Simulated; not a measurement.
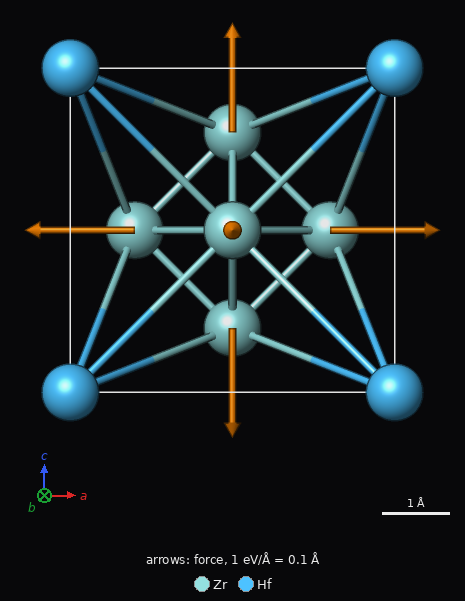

Starting geometry of crystalline HfZr6 (a generated structure, set up in Pm-3m) (coarse preliminary run) with the computed forces as orange arrows. Style: ball-and-stick. Shown: the cell of the calculation, along the b axis.

The calculation used DFT PBE, scalar-relativistic, plane waves, PAW.

The input:
```yaml
crystal:
  lattice:
    - [4.90841759, 0.0, 0.0]
    - [0.0, 4.90841759, 0.0]
    - [0.0, 0.0, 4.90841759]
  atoms:
    - { symbol: Zr, position: [0.80113411, 0.5, 0.5] }
    - { symbol: Zr, position: [0.19886589, 0.5, 0.5] }
    - { symbol: Zr, position: [0.5, 0.5, 0.80113411] }
    - { symbol: Zr, position: [0.5, 0.5, 0.19886589] }
    - { symbol: Zr, position: [0.5, 0.19886589, 0.5] }
    - { symbol: Zr, position: [0.5, 0.80113411, 0.5] }
    - { symbol: Hf, position: [0.0, 0.0, 0.0] }
basis:
  ecutwfc: 420
kpoints:
  mp_grid: { grid: [4, 4, 4] }
hamiltonian:
  xc: pbe
scf:
  occupations: { method: gaussian, width: 0.1 }
  lower_state_search: "off"
output:
  forces: true
  stress: true
  eigenvalues: true
relax:
  adjacent_minimum: "off"
  f_tol: 0.04
  max_steps: 70
  cell: { stress_tol: 0.4 }
```

Run as
```bash
dft run input.yaml --threads 1 --pin off --max-ram 2048MiB --backend cpu --events-out ev --progress --plain --runs-dir out
```

Q: What follows when this structure is relaxed?

A: It isn't relaxed: the largest force vector, on Zr atoms, is 16.73 eV/Å. The atoms end up moving mostly along the starting forces (cosine between the two patterns 1.00). After 11 accepted moves (13 points after the start) the energy has fallen by 5658 meV per atom. Largest force component: 17 eV/Å at the start, 0.0056 eV/Å at the end. The pressure goes from 172.69 to 0.11 GPa. At 2 points the geometry stayed and the basis and grid were re-selected for the new cell (energy shift of 149 meV per atom at most each time). The largest moves relative to the cell, 0.052 Å, are those of Zr1, Zr2, Zr3, Zr4, Zr5 and Zr6. Zr2 goes along −a. Hf stays in place. Cell: a = b = c 4.908 → 6.518 Å (+32.8 %). Volume +134.2 %. Near-neighbour distances that change, for instance: Zr1–Hf7 3.605 → 4.774 Å, Zr1–Zr2 2.956 → 4.030 Å, Zr1–Zr3 2.090 → 2.850 Å, Zr1–Zr2 (another image) 1.952 → 2.488 Å. Near contacts open: Zr1–Zr3 (2.09 → 2.85 Å), Zr1–Zr4 (2.09 → 2.85 Å), Zr1–Zr5 (2.09 → 2.85 Å), Zr1–Zr6 (2.09 → 2.85 Å). The space group stays Pm-3m (No. 221).

Run time: the PBE cell relaxation behind this (7 atoms in its input) took 1.9 min of wall time on one thread of Arm Neoverse V2, with a peak memory of 0.56 GiB. The host was shared, so the time is rough. The program was a development build.
